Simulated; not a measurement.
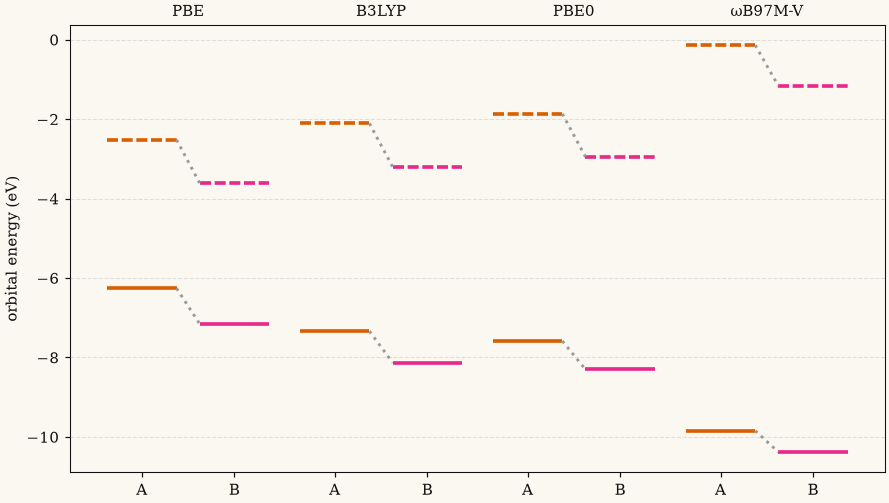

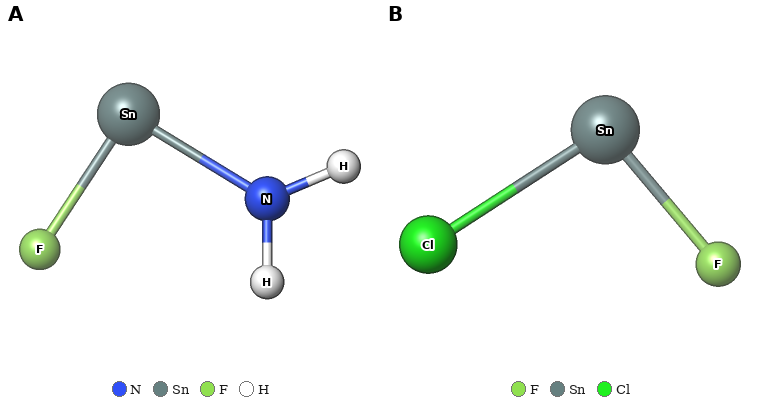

One change: A, SnNH₂F (SMILES [NH2][Sn][F]), becomes B, SnClF (SMILES [F][Sn][Cl]). NH₂ on Sn is replaced by Cl. HOMO (solid) and LUMO (dashed) computed in def2-TZVPP at PBE0-D4/def2-TZVP geometries, both minima by their frequencies, gas phase.

> What does the change do to HOMO and LUMO?

PBE: the HOMO falls by 0.90 eV, the LUMO falls by 1.09 eV, and the separation goes from 3.74 to 3.54 eV. B3LYP: the HOMO falls by 0.79 eV, the LUMO falls by 1.09 eV, and the separation goes from 5.23 to 4.93 eV. PBE0: the HOMO falls by 0.72 eV, the LUMO falls by 1.09 eV, and the separation goes from 5.72 to 5.35 eV. ωB97M-V: the HOMO falls by 0.54 eV, the LUMO falls by 1.03 eV, and the separation goes from 9.71 to 9.22 eV.

> Do the functionals agree on the effect?

They agree on the direction for both levels; the HOMO shift lies between −0.90 and −0.54 eV and the LUMO shift between −1.09 and −1.03 eV, while the separations themselves differ by up to 6.0 eV between functionals.

Known limits of this run: core potentials past krypton; spin-orbit coupling is left out, and with Sn it can shift these values.
